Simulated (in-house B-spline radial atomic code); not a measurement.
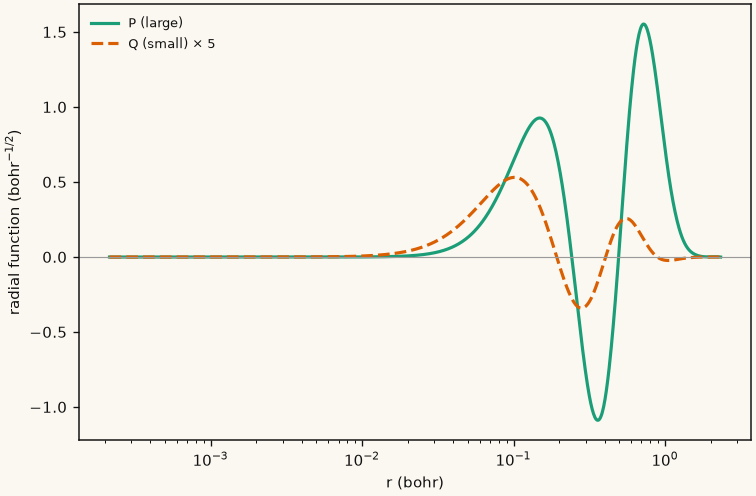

System: the Np⁶⁹⁺ ion, configuration [Ne] 3s2 3p5 3d6 6f1 (open shells shared over both j by 2j + 1). All numbers are computed, not measured: Dirac-Hartree-Fock, average of configuration, Fermi nucleus, basis-set limit (an in-house B-spline radial code).

The plot shows the large and small radial components of one occupied spinor.

Which spinor (n, l, j) is it?

Answer. It is 6f5/2. The spinor has κ = 3: the large component has l = 3 and 2 radial nodes (r = 0.243 and 0.494 bohr), the small one has l = 2. The small component carries 0.19 % of the norm; ⟨r⟩ = 0.663 bohr and the eigenvalue is −1903 eV. The nodes of P give n − l − 1 and its extent picks the shell; Q has as many nodes as P for κ < 0 and one more for κ > 0.

Time and hardware: the calculation behind this took 0.72 s on one thread (processor not recorded).
